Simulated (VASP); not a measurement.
# LaSi3Ru with SCAN: from relaxation to properties, part 2 of 5

What structure and properties does SCAN give LaSi3Ru, and how near are they to the measured ones? The start is a computed cell from the Materials Project.

VASP 6.6.1; SCAN; plane waves and PAW (La, Si, Ru_pv).

Still holding for the runs below: This run has no spin polarisation. Its electron count is odd, so without a moment it is a metal by construction. The k-mesh is coarse for a metal.

So far. Step 2 (Relaxing cell and atoms (SCAN)): It ends with a largest force of 0.004 eV/Å and a pressure of 0.00 GPa. The relaxed cell has a = 4.237, c = 9.964 Å (conventional setting).

**3. Second relaxation**

The basis stayed that of the start cell while the cell moved. A rerun from the cell reached resets it; the error of the finite cutoff stays.

Input file INCAR:

```
SYSTEM = LaSi3Ru
PREC = Accurate
ENCUT = 400
EDIFF = 1E-06
NELM = 100
ISMEAR = 0
SIGMA = 0.05
LREAL = .FALSE.
ALGO = Normal
METAGGA = SCAN
LASPH = .TRUE.
NBANDS = 24
LORBIT = 11
LWAVE = .FALSE.
LCHARG = .FALSE.
KPAR = 4
IBRION = 2
NSW = 60
ISIF = 3
EDIFFG = -0.01
```

Input file POSCAR:

```
LaSi3Ru
1.0
    0.0000000000     -4.2366852183      0.0000000000
   -4.2366852183      0.0000000000      0.0000000000
    2.1183426092     -2.1183426092     -4.9820711480
La Si Ru
1 3 1
Direct
    0.9986205892      0.0013794108      0.0027588217
    0.4179643450      0.5820356550      0.1640713099
    0.2609916021      0.2390083979      0.4780167958
    0.7609916021      0.7390083979      0.4780167958
    0.6554328516      0.3445671484      0.6891342968
```

Input file KPOINTS:

```
Automatic mesh
0
Gamma
6 6 6
0 0 0
```

The projector-augmented-wave data sets are La, Si and Ru_pv (PBE family, release 64).

Started as:

```
mpirun -np 4 vasp_std
```

The log of the run:

```text
[banner, memory and clock lines left out]
running    4 mpi-ranks, on    1 nodes
 distrk:  each k-point on    1 cores,    4 groups
 distr:  one band on    1 cores,    1 groups

 POSCAR found type information on POSCAR LaSiRu
 POSCAR found :  3 types and       5 ions
 [... a notice as in an earlier step ...]

 LDA part: xc-table for (None), standard interpolation
 POSCAR, INCAR and KPOINTS ok, starting setup
 FFT: planning ... GRIDC
 FFT: planning ... GRID_SOFT
 FFT: planning ... GRID
 WAVECAR not read
 entering main loop
       N       E                     dE             d eps       ncg     rms          rms(c)
DAV:   1     0.173021551814E+03    0.17302E+03   -0.14847E+04  1760   0.165E+03
DAV:   2    -0.825092601879E+02   -0.25553E+03   -0.24711E+03  1648   0.336E+02
DAV:   3    -0.119613389775E+03   -0.37104E+02   -0.36107E+02  2360   0.119E+02
DAV:   4    -0.121811918377E+03   -0.21985E+01   -0.21863E+01  2360   0.326E+01
DAV:   5    -0.121905502739E+03   -0.93584E-01   -0.93306E-01  2160   0.541E+00    0.194E+01
DAV:   6    -0.112394293150E+03    0.95112E+01   -0.15707E+01  2080   0.289E+01    0.637E+00
DAV:   7    -0.111731452038E+03    0.66284E+00   -0.59985E+00  2176   0.179E+01    0.506E+00
DAV:   8    -0.111666971372E+03    0.64481E-01   -0.80613E-01  2560   0.635E+00    0.177E+00
DAV:   9    -0.111664624068E+03    0.23473E-02   -0.25089E-01  2672   0.343E+00    0.664E-01
DAV:  10    -0.111667250098E+03   -0.26260E-02   -0.26230E-02  2336   0.113E+00    0.225E-01
DAV:  11    -0.111667456385E+03   -0.20629E-03   -0.37023E-03  2352   0.448E-01    0.828E-02
DAV:  12    -0.111667487333E+03   -0.30948E-04   -0.58542E-04  2504   0.187E-01    0.358E-02
DAV:  13    -0.111667492366E+03   -0.50333E-05   -0.72510E-05  2400   0.643E-02    0.127E-02
DAV:  14    -0.111667497486E+03   -0.51206E-05   -0.20500E-05  2776   0.300E-02    0.412E-03
DAV:  15    -0.111667499134E+03   -0.16475E-05   -0.29532E-06  2272   0.113E-02    0.232E-03
DAV:  16    -0.111667501874E+03   -0.27406E-05   -0.81481E-07  1448   0.786E-03    0.635E-04
DAV:  17    -0.111667502279E+03   -0.40474E-06   -0.28206E-07  1424   0.910E-03
   1 F= -.11166750E+03 E0= -.11166665E+03  d E =-.111668E+03
 curvature:   0.00 expect dE= 0.000E+00 dE for cont linesearch  0.000E+00
 trial: gam= 0.00000 g(F)=  0.166E-05 g(S)=  0.183E-05 ort = 0.000E+00 (trialstep = 0.100E+01)
 search vector abs. value=  0.348E-05
 reached required accuracy - stopping structural energy minimisation
```

Run time: 54 s. Hardware: 4 MPI ranks of Intel Xeon 6975P-C (Granite Rapids), shared host; peak memory 0.87 GiB.

Parts of OUTCAR (step 3):

```text
  LATTYP: Found a body centered tetragonal cell.
 ALAT       =     4.2366852183
 C/A-ratio  =     2.3518722262

The static configuration has the point symmetry C_4v.

 Found     30 irreducible k-points:

   ENCUT  =  400.0 eV  29.40 Ry    5.42 a.u.   6.91  6.91  9.48*2*pi/ulx,y,z

   NELECT =      37.0000    total number of electrons

 E-fermi :   9.5524

 k-point     1 :       0.0000    0.0000    0.0000
  band No.  band energies     occupation
    ...
     14       6.6521      2.00000
     15       7.4802      2.00000
     16       7.7474      2.00000
     17       8.7663      2.00000
     18       8.7665      2.00000
     19      10.2226      0.00000
     20      10.2226      0.00000
     21      11.4733      0.00000
     22      12.3514      0.00000
     23      12.5169      0.00000
    ...

 k-point     2 :       0.1667    0.0000   -0.0000
  band No.  band energies     occupation
    ...
     14       7.3090      2.00000
     15       7.3241      2.00000
     16       7.6789      2.00000
     17       8.7605      2.00000
     18       8.8076      2.00000
     19       9.5881      0.31153
     20       9.7671      0.00000
     21      11.5579      0.00000
     22      12.4190      0.00000
     23      12.6394      0.00000
    ...

  Total       -0.0035607     -0.0035607      0.0128101      0.0000000      0.0000000     -0.0000000
  in kB       -0.0637952     -0.0637952      0.2295103      0.0000000      0.0000000     -0.0000000
  external PRESSURE =       0.0339733 kB  Pullay stress =       0.0000000 kB

 POSITION                                       TOTAL-FORCE (eV/Angst)
 -----------------------------------------------------------------------------------
      0.00000     -4.23669     -0.01374         0.000000     -0.000000     -0.000265
     -2.11834     -2.11834     -0.81741        -0.000000      0.000000      0.004881
      0.00000     -2.11834     -2.38151         0.000000     -0.000000     -0.002283
     -2.11834     -4.23669     -2.38151         0.000000     -0.000000     -0.002283
      0.00000     -4.23669     -3.43332         0.000000     -0.000000     -0.000051
 -----------------------------------------------------------------------------------
    total drift:                                0.000554     -0.000557     -0.000128

  FREE ENERGIE OF THE ION-ELECTRON SYSTEM (eV)
  ---------------------------------------------------
  free  energy   TOTEN  =      -111.6675022792 eV

  energy  without entropy=     -111.6657913301  energy(sigma->0) =     -111.66664680

 total charge
# of ion       s       p       d       f       tot
--------------------------------------------------
    1        2.012   5.662   0.753   0.143   8.569
    2        0.785   0.874   0.000   0.000   1.658
    3        0.775   0.842   0.000   0.000   1.616
    4        0.775   0.842   0.000   0.000   1.616
    5        0.390   6.319   6.262   0.000  12.971
--------------------------------------------------
tot          4.736  14.538   7.015   0.143  26.432

[... 5 parts as in an earlier step ...]

[... 7 further parts left out ...]
```

Little changed from the start: no atom moved by 0.005 Å and no cell edge by 0.1 %.

Numbers from this step:

```yaml
free_energy_toten: -111.6675 eV
energy_at_zero_smearing: -111.6666 eV
pressure: 0.003397 GPa
scf_cycles_over_all_ionic_steps: 17
```

It ends with a largest force of 0.005 eV/Å and a pressure of 0.00 GPa. The volume moved by under 0.01 %: the run met its threshold at the first step.

**4. Density, ELF and potential (SCAN)**

A single point on the relaxed cell gives a clean self-consistent state, with density, ELF and potential written out.

Edit INCAR of step 3 so:

```diff
@@ -14,7 +14,5 @@
 LWAVE = .FALSE.
-LCHARG = .FALSE.
-KPAR = 4
-IBRION = 2
-NSW = 60
-ISIF = 3
-EDIFFG = -0.01
+LCHARG = .TRUE.
+ISIF = 2
+LELF = .TRUE.
+LVHAR = .TRUE.
```

POSCAR is that of step 3.

KPOINTS is that of step 3.

Started as:

```
mpirun -np 4 vasp_std
```

The log of the run:

```text
[banner, memory and clock lines left out]
running    4 mpi-ranks, on    1 nodes
 distrk:  each k-point on    4 cores,    1 groups
 distr:  one band on    1 cores,    4 groups

 POSCAR found type information on POSCAR LaSiRu
 POSCAR found :  3 types and       5 ions
 [... a notice as in an earlier step ...]

 LDA part: xc-table for (None), standard interpolation
 POSCAR, INCAR and KPOINTS ok, starting setup
 FFT: planning ... GRIDC
 FFT: planning ... GRID_SOFT
 FFT: planning ... GRID
 WAVECAR not read
 entering main loop
       N       E                     dE             d eps       ncg     rms          rms(c)
DAV:   1     0.173021551811E+03    0.17302E+03   -0.14847E+04  1760   0.165E+03
DAV:   2    -0.825092601882E+02   -0.25553E+03   -0.24711E+03  1648   0.336E+02
DAV:   3    -0.119613389776E+03   -0.37104E+02   -0.36107E+02  2360   0.119E+02
[... 1 cycle as in an earlier step ...]
DAV:   5    -0.121905502740E+03   -0.93584E-01   -0.93306E-01  2160   0.541E+00    0.194E+01
[... 6 cycles as in an earlier step ...]
DAV:  12    -0.111667487332E+03   -0.30947E-04   -0.58542E-04  2504   0.187E-01    0.358E-02
DAV:  13    -0.111667492366E+03   -0.50338E-05   -0.72510E-05  2400   0.643E-02    0.127E-02
DAV:  14    -0.111667497486E+03   -0.51200E-05   -0.20500E-05  2776   0.300E-02    0.412E-03
DAV:  15    -0.111667499134E+03   -0.16479E-05   -0.29532E-06  2272   0.113E-02    0.232E-03
DAV:  16    -0.111667501876E+03   -0.27417E-05   -0.81481E-07  1448   0.786E-03    0.635E-04
DAV:  17    -0.111667502279E+03   -0.40312E-06   -0.28206E-07  1424   0.910E-03
   1 F= -.11166750E+03 E0= -.11166665E+03  d E =-.171095E-02
```

Wall time 42 s (4 MPI ranks); peak memory 0.59 GiB.

OUTCAR, selected parts (step 4):

```text
The static configuration has the point symmetry C_4v.

 Found     30 irreducible k-points:

   NELECT =      37.0000    total number of electrons

 E-fermi :   9.5524

  Total       -0.0035607     -0.0035607      0.0128102      0.0000000      0.0000000     -0.0000000
  in kB       -0.0637950     -0.0637950      0.2295110      0.0000000      0.0000000     -0.0000000
  external PRESSURE =       0.0339736 kB  Pullay stress =       0.0000000 kB

  FREE ENERGIE OF THE ION-ELECTRON SYSTEM (eV)
  ---------------------------------------------------
  free  energy   TOTEN  =      -111.6675022788 eV

  energy  without entropy=     -111.6657913297  energy(sigma->0) =     -111.66664680

[... 17 parts as in an earlier step ...]
```

This step gave:

* SCF cycles: 17

Valence electrons inside each PAW sphere by angular momentum. Sphere charges, by row:

```tsv
atom	s (e)	p (e)	d (e)	f (e)	tot (e)
La1	2.012	5.662	0.753	0.143	8.569
Si2	0.785	0.874	0	0	1.658
Si3	0.775	0.842	0	0	1.616
Si4	0.775	0.842	0	0	1.616
Ru5	0.39	6.319	6.262	0	12.97
```

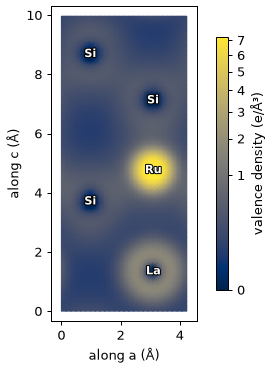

Valence density in the ac plane of the conventional cell at fractional y = 0.000, with atoms of La and Si and Ru within 0.2 Å of it. It is the smooth field of the valence electrons, not physical close to the nuclei. The map starts off the cell's origin, so that atoms lie inside it. The colour scale is stretched toward low values.

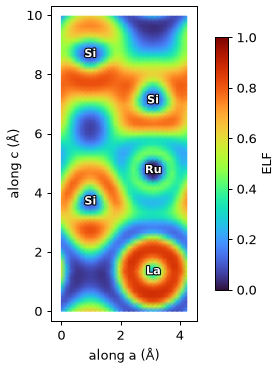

ELF in the ac plane of the conventional cell at fractional y = 0.000, with atoms of La and Si and Ru within 0.2 Å of it. It is the smooth field of the valence electrons, not physical close to the nuclei. The map starts off the cell's origin, so that atoms lie inside it.

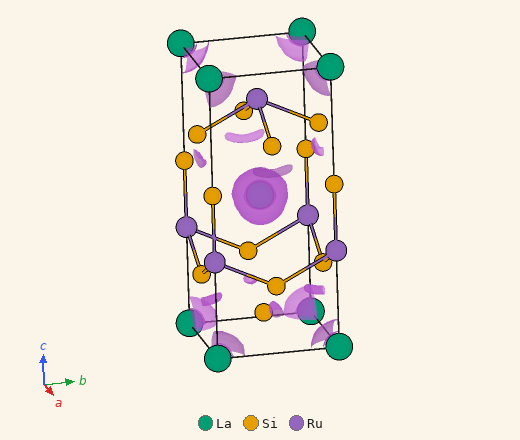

Surface of ELF = 0.8.

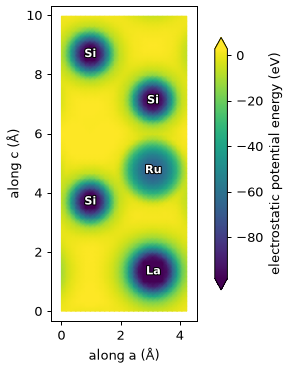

Electrostatic potential energy in the ac plane of the conventional cell at fractional y = 0.000, with atoms of La and Si and Ru within 0.2 Å of it. With pseudopotentials it is smooth inside the atoms' cores, unlike the true potential. The map starts off the cell's origin, so that atoms lie inside it.

In this run the pressure is 0.00 GPa, small enough to go on.

**5. Band structure (SCAN)**

The mesh alone shows little of the dispersion and can miss band extrema, so KPOINTS_OPT adds a path through the symmetry points after the self-consistent cycle.

Edit INCAR of step 4 so:

```diff
@@ -11,8 +11,6 @@
 LASPH = .TRUE.
-NBANDS = 24
+NBANDS = 33
 LORBIT = 11
 LWAVE = .FALSE.
-LCHARG = .TRUE.
-ISIF = 2
-LELF = .TRUE.
-LVHAR = .TRUE.
+LCHARG = .FALSE.
+KPAR = 4
```

POSCAR is that of step 4.

KPOINTS is that of step 4.

Input file KPOINTS_OPT:

```
Line mode
16
Line-mode
Reciprocal
  0.00000000   0.00000000   0.00000000 GAMMA
 -0.50000000  -0.50000000   0.00000000 X

 -0.50000000  -0.50000000   0.00000000 X
 -0.40960539  -0.59039461   0.09039461 Y

 -0.40960539  -0.59039461   0.09039461 Y
  0.00000000  -0.59039461   0.29519731 S

  0.00000000  -0.59039461   0.29519731 S
  0.00000000   0.00000000   0.00000000 GAMMA

  0.00000000   0.00000000   0.00000000 GAMMA
  0.00000000   0.00000000  -0.50000000 Z

  0.00000000   0.00000000  -0.50000000 Z
  0.00000000  -0.40960539  -0.29519731 S1

  0.00000000  -0.40960539  -0.29519731 S1
  0.00000000  -0.50000000   0.00000000 N

  0.00000000  -0.50000000   0.00000000 N
 -0.50000000  -0.50000000  -0.25000000 P

 -0.50000000  -0.50000000  -0.25000000 P
 -0.40960539  -0.40960539  -0.50000000 Y1

 -0.40960539  -0.40960539  -0.50000000 Y1
  0.00000000   0.00000000  -0.50000000 Z

 -0.50000000  -0.50000000   0.00000000 X
 -0.50000000  -0.50000000  -0.25000000 P
```

Started as:

```
mpirun -np 4 vasp_std
```

The log of the run:

```text
[... set-up lines as in an earlier step ...]
 entering main loop
       N       E                     dE             d eps       ncg     rms          rms(c)
DAV:   1     0.147723094732E+03    0.14772E+03   -0.14428E+04  2492   0.119E+03
DAV:   2    -0.964750198906E+02   -0.24420E+03   -0.21695E+03  2075   0.265E+02
DAV:   3    -0.120473631646E+03   -0.23999E+02   -0.22526E+02  2534   0.839E+01
DAV:   4    -0.121878937372E+03   -0.14053E+01   -0.13938E+01  3424   0.200E+01
DAV:   5    -0.121909335860E+03   -0.30398E-01   -0.30372E-01  2576   0.229E+00    0.193E+01
DAV:   6    -0.112412982218E+03    0.94964E+01   -0.10314E+01  2815   0.209E+01    0.626E+00
DAV:   7    -0.111745722115E+03    0.66726E+00   -0.35843E+00  2984   0.122E+01    0.502E+00
DAV:   8    -0.111661846894E+03    0.83875E-01   -0.62083E-01  3048   0.421E+00    0.163E+00
DAV:   9    -0.111664167444E+03   -0.23206E-02   -0.15271E-01  3520   0.217E+00    0.595E-01
DAV:  10    -0.111667521898E+03   -0.33545E-02   -0.16037E-02  3368   0.716E-01    0.201E-01
DAV:  11    -0.111667482378E+03    0.39520E-04   -0.15180E-03  2624   0.210E-01    0.666E-02
DAV:  12    -0.111667500032E+03   -0.17654E-04   -0.39289E-04  3392   0.118E-01    0.378E-02
DAV:  13    -0.111667497503E+03    0.25292E-05   -0.62395E-05  3192   0.477E-02    0.642E-03
DAV:  14    -0.111667500579E+03   -0.30764E-05   -0.98695E-06  3640   0.171E-02    0.271E-03
DAV:  15    -0.111667500781E+03   -0.20190E-06   -0.26744E-06  3022   0.812E-03
   1 F= -.11166750E+03 E0= -.11166665E+03  d E =-.171084E-02
 Start KPOINTS_OPT (optional k-point list driver)
k-point batch [1-30\176]
       N       E                     dE             ncg
DAV:   1     0.295471006639E+04   -0.20832E+05     2548
DAV:   2    -0.440250022437E+04   -0.73572E+04     2057
DAV:   3    -0.508808150061E+04   -0.68558E+03     2552
DAV:   4    -0.513526861850E+04   -0.47187E+02     3463
DAV:   5    -0.513661808633E+04   -0.13495E+01     2784
DAV:   6    -0.513669068820E+04   -0.72602E-01     3584
DAV:   7    -0.513669184086E+04   -0.11527E-02     2744
DAV:   8    -0.513669189672E+04   -0.55855E-04     3456
DAV:   9    -0.513669189775E+04   -0.10317E-05     1864
DAV:  10    -0.513669189787E+04   -0.12394E-06     1784
[...]
k-point batch [151-176\176]
       N       E                     dE             ncg
DAV:   1     0.660288423067E+04   -0.21146E+05     2156
DAV:   2     0.188727267220E+03   -0.64142E+04     1838
DAV:   3    -0.413161772591E+03   -0.60189E+03     2150
DAV:   4    -0.456026121698E+03   -0.42864E+02     3056
DAV:   5    -0.457094206679E+03   -0.10681E+01     2312
DAV:   6    -0.457168283389E+03   -0.74077E-01     3160
DAV:   7    -0.457169582705E+03   -0.12993E-02     2368
DAV:   8    -0.457169650179E+03   -0.67474E-04     3000
DAV:   9    -0.457169652784E+03   -0.26050E-05     1760
DAV:  10    -0.457169652983E+03   -0.19844E-06     1504
```

It took 2 min on 4 MPI ranks; peak memory 1 GiB; 8 min of CPU time.

From OUTCAR (step 5):

```text
   k-points           NKPTS =     30   k-points in BZ     NKDIM =     30   number of bands    NBANDS=     33

   NELECT =      37.0000    total number of electrons

 E-fermi :   9.5523

 k-point     1 :       0.0000    0.0000    0.0000
  band No.  band energies     occupation
    ...
     14       6.6521      2.00000
     15       7.4801      2.00000
     16       7.7473      2.00000
     17       8.7662      2.00000
     18       8.7665      2.00000
     19      10.2226      0.00000
     20      10.2226      0.00000
     21      11.4733      0.00000
     22      12.3513      0.00000
     23      12.5169      0.00000
    ...

  Total        0.0009449      0.0009449      0.0177056      0.0000000      0.0000000     -0.0000000
  in kB        0.0169288      0.0169288      0.3172189      0.0000000      0.0000000     -0.0000000
  external PRESSURE =       0.1170255 kB  Pullay stress =       0.0000000 kB

 POSITION                                       TOTAL-FORCE (eV/Angst)
 -----------------------------------------------------------------------------------
      0.00000     -4.23669     -0.01374         0.000000     -0.000000     -0.000541
     -2.11834     -2.11834     -0.81741        -0.000000      0.000000      0.005047
      0.00000     -2.11834     -2.38151         0.000000     -0.000000     -0.002334
     -2.11834     -4.23669     -2.38151         0.000000     -0.000000     -0.002334
      0.00000     -4.23669     -3.43332        -0.000000      0.000000      0.000163
 -----------------------------------------------------------------------------------
    total drift:                                0.000552     -0.000555     -0.000341

  FREE ENERGIE OF THE ION-ELECTRON SYSTEM (eV)
  ---------------------------------------------------
  free  energy   TOTEN  =      -111.6675007811 eV

  energy  without entropy=     -111.6657899370  energy(sigma->0) =     -111.66664536

[... 8 parts as in an earlier step ...]

[... 8 further parts left out ...]
```

Spin-orbit coupling is off here; with elements this heavy it splits and shifts levels by tenths of an eV or more. The cell is typed on its shortest vectors, so the axes of tensors and the coordinates of k-points follow the printed cell and not the standard setting.

Numbers from this step:

```
SCF cycles : 15
bands      : 33
pressure   : 0.01170 GPa
```

The electronic bands at the labelled points (eV, zero at the Fermi level; # counts the bands kept):

```tsv
point	#9	#10	#11	#12	#13	#14	#15	#16
Γ	-1.80	-0.79	-0.79	0.67	0.67	1.92	2.80	2.96
X	-2.08	-2.07	-1.40	-1.00	2.64	2.80	3.16	3.35
Y	-1.82	-1.59	-1.23	-0.85	2.37	2.84	3.05	3.26
S	-1.97	-1.65	-0.67	0.37	1.51	2.56	2.93	3.07
Γ	-1.80	-0.79	-0.79	0.67	0.67	1.92	2.80	2.96
Z	-1.80	-1.68	0.40	1.30	1.30	2.06	2.17	2.68
S1	-1.97	-1.65	-0.67	0.37	1.51	2.56	2.93	3.07
N	-1.84	-1.52	-1.01	0.03	0.80	2.32	2.80	3.18
P	-1.90	-1.80	-1.80	-1.24	2.19	2.98	2.98	3.34
Y1	-1.82	-1.59	-1.23	-0.85	2.37	2.84	3.05	3.26
Z	-1.80	-1.68	0.40	1.30	1.30	2.06	2.17	2.68
jump to X	-2.08	-2.07	-1.40	-1.00	2.64	2.80	3.16	3.35
P	-1.90	-1.80	-1.80	-1.24	2.19	2.98	2.98	3.34
```

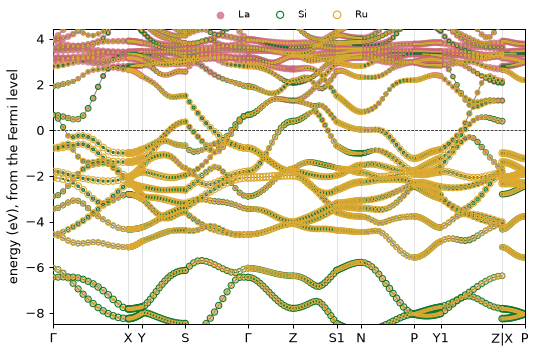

Electronic bands along the path; dots are coloured as in the legend, and their area grows with the weight.

There is no gap at this level.

[end of part 2 of 5]

[Lines on the potential files, build, host, timing and source positions are cut from VASP's logs without a mark.]

[Logs are printed without paths, hosts, clocks, repeated set-up lines and the standing remarks that a program may print on its own settings, such as how far it seeks lower states.]

[Hosts, paths, dates, database ids (printed as entryN), source tags and the programs' standing remarks are cut or masked in the printed files.]

[A measured line is paired with the nearest computed mode of its activity, which favours agreement.]

[In band tables of VASP the shares of atoms and orbitals are scaled to a sum of 1 inside the atoms' spheres.]
